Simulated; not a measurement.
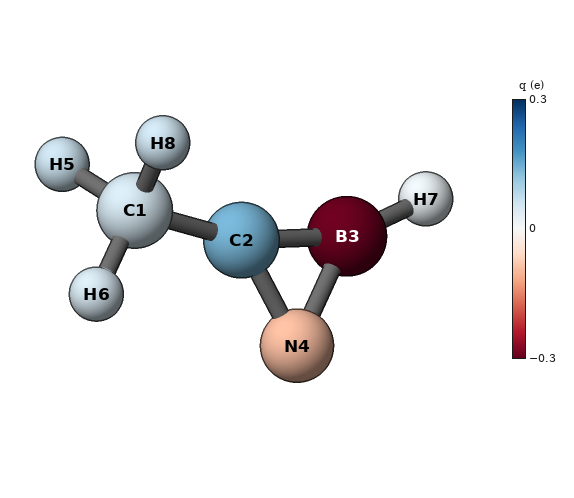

Atoms are coloured by their Mulliken charges. Computed geometry: PBE-D4/def2-SVP optimisation. No frequency run is at hand to confirm it as a minimum. Level of theory: RKS PBE-D4/def2-SVP.

**Which atom carries the highest charge (most positive or least negative)?**

C2 (0.14 e).

**And the lowest?**

B3 (−0.29 e).

Give the Mulliken charges atom by atom.

| atom | value (e) |
| --- | --- |
| C1 | 0.05 |
| C2 | 0.14 |
| B3 | −0.29 |
| N4 | −0.09 |
| H5 | 0.06 |
| H6 | 0.05 |
| H7 | 0.02 |
| H8 | 0.06 |

Mulliken values depend strongly on the basis set and can even reverse the polarity of a bond.

Run time: the run behind this (8 atoms in its input) needed 8 s of wall time on 2 threads of virtual AMD Turin. The host was shared, and the program was a development build.
